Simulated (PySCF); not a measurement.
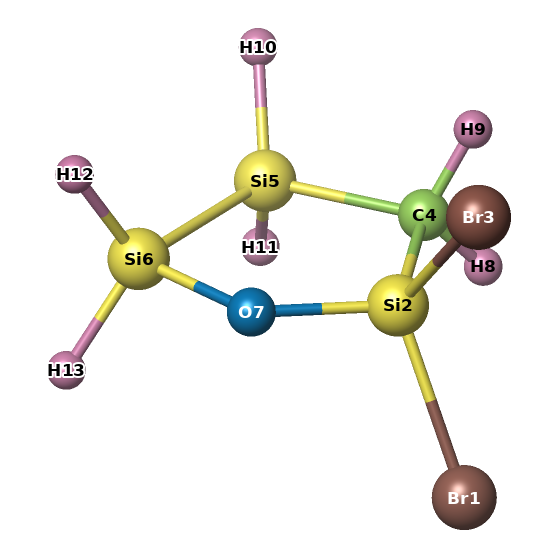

The computed structure is the end point of a GFN2-xTB optimisation. No frequency run is at hand to confirm it as a minimum. Electric field gradients from the ground-state density, B3LYP/pcJ-1 (pcSseg-1 on Br) (PySCF 2.14.0), non-relativistic apart from any core potentials.

Give the largest field-gradient component, the quadrupole coupling constant and the asymmetry for 79Br at Br1 (Q = 313 mb), 79Br at Br3 (Q = 313 mb), 17O at O7 (Q = −25.6 mb), 2H at H8 (Q = 2.86 mb), 2H at H9 (Q = 2.86 mb), 2H at H10 (Q = 2.86 mb), 2H at H11 (Q = 2.86 mb).

```tsv
atom	V_zz (a.u.)	e²qQ/h (MHz)	η
Br1	4.628	340.4	0.04
Br3	4.670	343.4	0.03
O7	0.939	−5.65	0.22
H8	0.306	0.205	0.01
H9	0.305	0.205	0.01
H10	0.157	0.106	0.02
H11	0.157	0.105	0.02
```

The geometry is semi-empirical. Around Br, Si such bond lengths and angles can be off by a tenth of an ångström or more and by several degrees, and values that hang on the shape move with them.

Cost: the PySCF run behind this (13 atoms in its input) needed 5.5 min of wall time on one thread of Arm Neoverse N1, with a peak memory of 1.4 GiB. The host was shared with other jobs, which can slow a run.
